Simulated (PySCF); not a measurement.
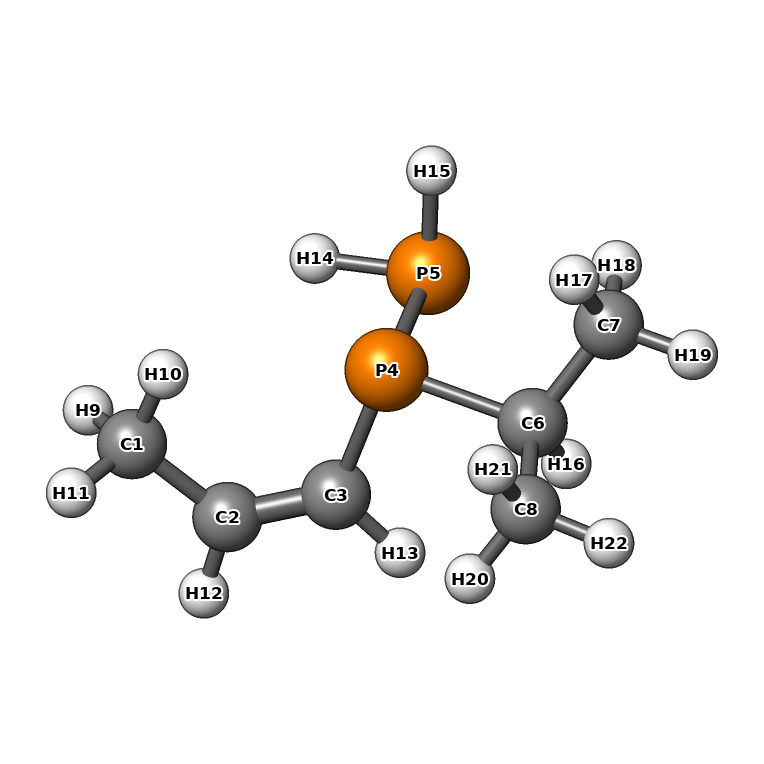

The thickness of each stick grows with its Mayer bond order. The geometry was computed by an optimisation with GFN2-xTB. No frequency run is at hand to confirm it as a minimum. Computed with PBE0/pcSseg-1 (PySCF 2.14.0).

Which bond between heavy atoms has the highest Mayer bond order?

C2–C3, 1.91, at a length of 1.328 Å.

List the Mayer bond orders of C1–C2, C2–C3, C3–P4, P4–P5, P4–C6, C6–C7, C6–C8 (bonds between heavy atoms, one of each equivalent set).

```
 bond  Mayer order  length (Å)
C1–C2         1.07       1.488
C2–C3         1.91       1.328
C3–P4         0.93       1.823
P4–P5         0.98       2.179
P4–C6         0.92       1.881
C6–C7         1.02       1.524
C6–C8         1.03       1.525
```

The geometry is semi-empirical. Around P such bond lengths and angles can be off by a tenth of an ångström or more and by several degrees, and values that hang on the shape move with them.

Run time: the PBE0/pcSseg-1 NMR shielding run behind this (22 atoms in its input) needed 73 s of wall time on one thread of Arm Neoverse N1, with a peak memory of 1 GiB. The host was shared with other jobs.
